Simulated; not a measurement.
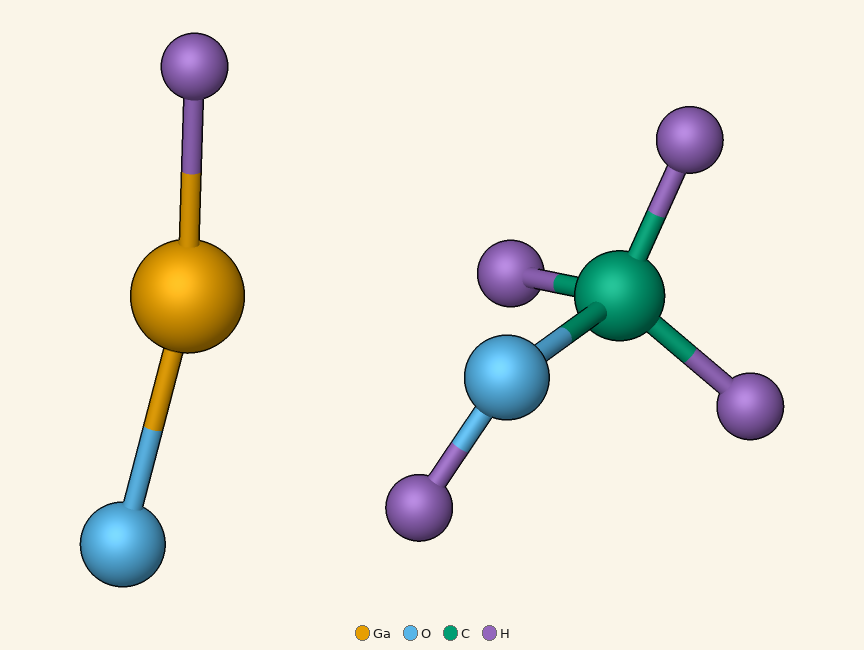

Harmonic vibrations computed with RKS PBE0-D4/def2-TZVP at a stationary point of the same level.

### Minimum or transition state?

A minimum: no imaginary frequency, and the lowest mode lies at 90 cm⁻¹.

### List the wavenumbers.

21 modes: 90, 123, 129, 201, 281, 495, 575, 850, 899, 1073, 1143, 1180, 1385, 1471, 1491, 1506, 2090, 3043, 3118, 3153, 3294 cm⁻¹.

The PBE0-D4/def2-TZVP vibrational analysis behind this (9 atoms in its input) needed 53 s on 4 threads (processor not recorded). The program was a development build.
